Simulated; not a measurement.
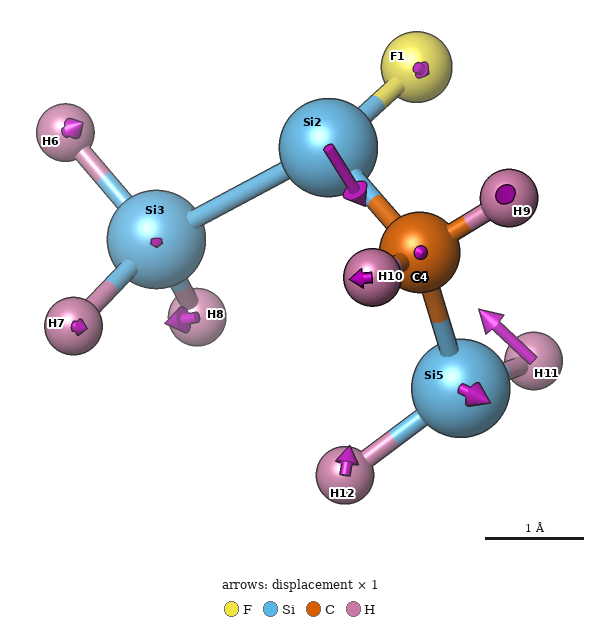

A relaxation of CH7FSi3. The starting structure is drawn; purple arrows show the displacements, at their true length. The two geometries are superimposed by the best rigid fit.

Style: ball-and-stick. Shown at a tilt.

The run was meant to prepare an end point of a later path (hydrogen shift) calculation, from a guessed geometry; whether the relaxed structure still is that end point isn't judged here.

Computed with RKS LDA/def2-SVP. (no spin polarisation; force threshold 0.02 eV/Å; at most 50 steps)

**Describe the change and its energy.**

After 16 accepted moves (17 points after the start) the energy has fallen by 27.9 kcal/mol. Largest force component: 3.8 eV/Å at the start, 0.019 eV/Å at the end. The line search rejected the trial step at point 8 of the run, counted from 0. The atom that moves furthest after the best rigid fit is Si2 (0.85 Å). Largest moves by element: Si 0.85 Å, H 0.79 Å, F 0.19 Å, C 0.12 Å. Some distances before and after: Si2–H11 3.274 → 1.705 Å, Si2–Si5 2.805 → 2.463 Å, Si5–H11 1.497 → 1.685 Å, C4–Si5 1.808 → 1.973 Å. New bonds form: Si2–H11 (3.27 → 1.71 Å). Bond angles that change, for instance: C4–Si5–H11 118.6° → 86.5°, H11–Si5–H12 113.3° → 81.8°, Si2–C4–Si5 102.5° → 81.0°. Cost: 16 s on 2 threads of Intel(R) Xeon(R) 6975P-C (Granite Rapids), on a shared host, peak memory 0.18 GiB.
